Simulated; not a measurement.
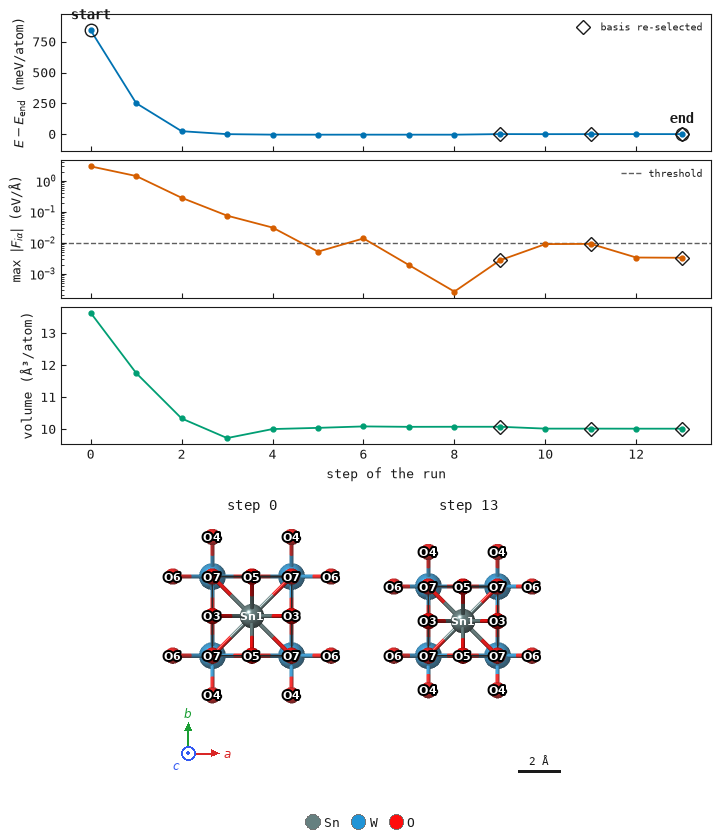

First and last geometry of a relaxation of solid SnWO₅ (built on the MgPPd5-123 type type), with the history of the run. Style: ball-and-stick. Shown: the cell of the calculation, along the c axis.

Level of theory: DFT, PBEsol, plane waves, PAW. Set-up: plane-wave cutoff 420 eV; k-point mesh 6 × 6 × 4; occupations fermi dirac; smearing width 0.03 eV; no spin polarisation; cell and atoms relaxed; force threshold 0.01 eV/Å; at most 120 steps.

Question: What do the curves and the structures tell?

Answer: It converged. The largest moves relative to the cell, 0.15 Å, are those of O atoms. W and Sn stay in place. The volume changes by −26.6 %, with a = b 3.777 → 3.300 Å (−12.7 %), c 6.688 → 6.438 Å (−3.7 %). Near-neighbour distances that change, for instance: O–Sn 2.671 → 2.333 Å, O–W 2.329 → 2.015 Å, O–Sn 2.738 → 2.640 Å. The space group stays P4/mmm (No. 123). After 10 accepted moves (13 points after the start) the energy has fallen by 842 meV per atom. Largest force component: 3 eV/Å at the start, 0.0033 eV/Å at the end. Pressure: −41.25 GPa at the start and 0.01 GPa at the end. The SCF was repeated 3 times at an unchanged geometry on a basis and grid sized afresh for the cell, which shifted the energy by 4.7 meV per atom at most.

The PBEsol relaxation behind this (7 atoms in its input) took 20 s of wall time on 4 threads of Arm Neoverse V2, with a peak memory of 0.46 GiB. Launch command: `dft run input.yaml --threads 4 --pin off --max-ram 4608MiB --backend cpu --events-out ev --progress --plain --runs-dir out`. The host was shared, so the time is rough. The program was a development build.
